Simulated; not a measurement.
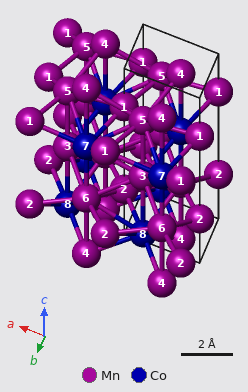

A crystal of Mn3Co (a generated structure, set up in P6_3mc) (coarse preliminary run), before the relaxation. A ball-and-stick model of the cell of the calculation, repeated 2 × 2 × 1 with one cell outlined, seen from a free direction.

Level of theory: DFT PBE, scalar-relativistic, plane waves, PAW.

Input
```yaml
crystal:
  lattice:
    - [3.9698516859, 0.0, 0.0]
    - [-1.984925843, 3.4379924093, 0.0]
    - [0.0, 0.0, 7.3600221098]
  atoms:
    - { symbol: Mn, position: [0.0, 0.0, 0.7686541759], spin: 2.97 }
    - { symbol: Mn, position: [0.0, 0.0, 0.2686541759], spin: 2.97 }
    - { symbol: Mn, position: [0.6666666667, 0.3333333333, 0.4986014339], spin: 2.97 }
    - { symbol: Mn, position: [0.3333333333, 0.6666666667, 0.9986014339], spin: 2.97 }
    - { symbol: Mn, position: [0.6666666667, 0.3333333333, 0.8342065466], spin: -2.29 }
    - { symbol: Mn, position: [0.3333333333, 0.6666666667, 0.3342065466], spin: -2.29 }
    - { symbol: Co, position: [0.3333333333, 0.6666666667, 0.6488032559], spin: 1.13 }
    - { symbol: Co, position: [0.6666666667, 0.3333333333, 0.1488032559], spin: 1.13 }
basis:
  ecutwfc: 420
kpoints:
  mp_grid: { grid: [6, 6, 4] }
hamiltonian:
  xc: pbe
scf:
  occupations: { method: gaussian, width: 0.1 }
  lower_state_search: "off"
output:
  forces: true
  stress: true
  eigenvalues: true
  populations: true
magnetization:
  spin_polarized: true
relax:
  adjacent_minimum: "off"
  f_tol: 0.04
  max_steps: 70
  cell: { stress_tol: 0.4 }
```

Command:
```bash
dft run input.yaml --threads 4 --pin off --max-ram 8192MiB --backend cpu --events-out ev --progress --plain --runs-dir out
```

### Where does the relaxation end?

The energy falls by 0.4 meV per atom in 2 accepted moves (3 points after the start). The largest force component goes from 0.11 to 0.015 eV/Å. The pressure goes from −0.27 to −0.01 GPa. At 1 point the geometry stayed and the basis and grid were re-selected for the new cell (energy shift of less than 0.05 meV per atom at most each time). The largest moves relative to the cell, 0.010 Å, are those of Mn5 and Mn6. Mn5 goes along −c. Largest moves by element: Mn 0.010 Å, Co 0.006 Å. The drawn cell changes as follows: a = b 3.970 → 3.978 Å (+0.2 %), c 7.360 → 7.317 Å (−0.6 %); the volume changes by −0.2 %. Near-neighbour distances that change, for instance: Mn3–Mn5 2.470 → 2.442 Å, Mn3–Co8 2.575 → 2.557 Å, Mn5–Co7 2.667 → 2.659 Å, Mn3–Mn6 2.592 → 2.599 Å. The space group stays P6_3mc (No. 186). The run took 27 s on 4 threads of Intel(R) Xeon(R) 6975P-C (Granite Rapids), on a shared host, peak memory 0.74 GiB.

History of the run:

| step | E − E(0), meV/atom | largest force component, eV/Å | pressure, GPa | volume, Å³/atom | note |
| --- | --- | --- | --- | --- | --- |
| 0 | 0.00 | 0.1081 | -0.27 | 12.556 |  |
| 1 | -0.26 | 0.0750 | -0.10 | 12.541 |  |
| 2 | -0.45 | 0.0153 | -0.01 | 12.535 |  |
| 3 | -0.44 | 0.0152 | -0.01 | 12.535 | same geometry, new basis |

Final geometry:

```
CELL_PARAMETERS angstrom
3.97820 0.00000 0.00000
-1.98910 3.44522 0.00000
0.00000 0.00000 7.31683
ATOMIC_POSITIONS crystal
Mn 0.00000 0.00000 0.76860
Mn 0.00000 0.00000 0.26860
Mn 0.66667 0.33333 0.49912
Mn 0.33333 0.66667 0.99912
Mn 0.66667 0.33333 0.83286
Mn 0.33333 0.66667 0.33286
Co 0.33333 0.66667 0.64969
Co 0.66667 0.33333 0.14969
```
